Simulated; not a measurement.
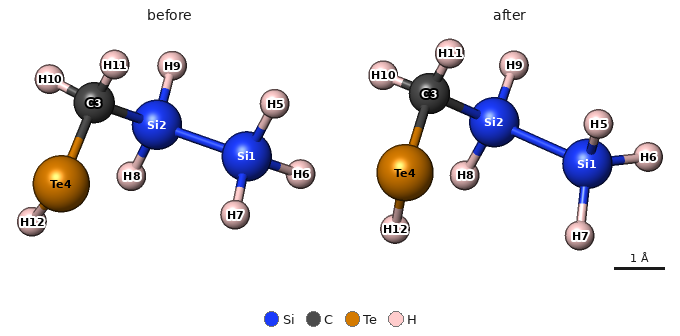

The structure of CH₈Si₂Te (coarse preliminary run) before (left) and after (right) a relaxation, at one scale.

The picture is a ball-and-stick view, seen at a tilt.

The start comes from a force field.

Level of theory: RKS PBE-D4/def2-SVP. Set-up: force threshold 0.03 eV/Å; at most 200 steps.

Question: Summarise the run.

Answer: The largest moves after the best rigid fit, 0.66 Å, are those of H5 and H12. By element the largest moves are H 0.66 Å, Te 0.29 Å, C 0.25 Å, Si 0.15 Å. Near-neighbour distances that change, for instance: Si1–Si2 2.176 → 2.357 Å, C3–Te4 2.084 → 2.191 Å, Te4–H12 1.775 → 1.683 Å, Si2–H8 1.430 → 1.508 Å. Among the angles between lasting bonds that change: Te4–C3–H11 110.2° → 104.1°, Si2–C3–H10 108.0° → 113.9°, Si2–Si1–H5 112.3° → 109.4°. Among other motions, groups turn about Si1–Si2 by about 25°. After 10 accepted moves (11 points after the start) the energy has fallen by 12.7 kcal/mol. The largest force component goes from 1.9 to 0.021 eV/Å. The line search rejected the trial step at point 10 of the run, counted from 0. The forces were under the threshold at step 5 (counted from 0), but the run went on from there. The run took 15 s on 4 threads of AMD EPYC 7B13, on a shared host.
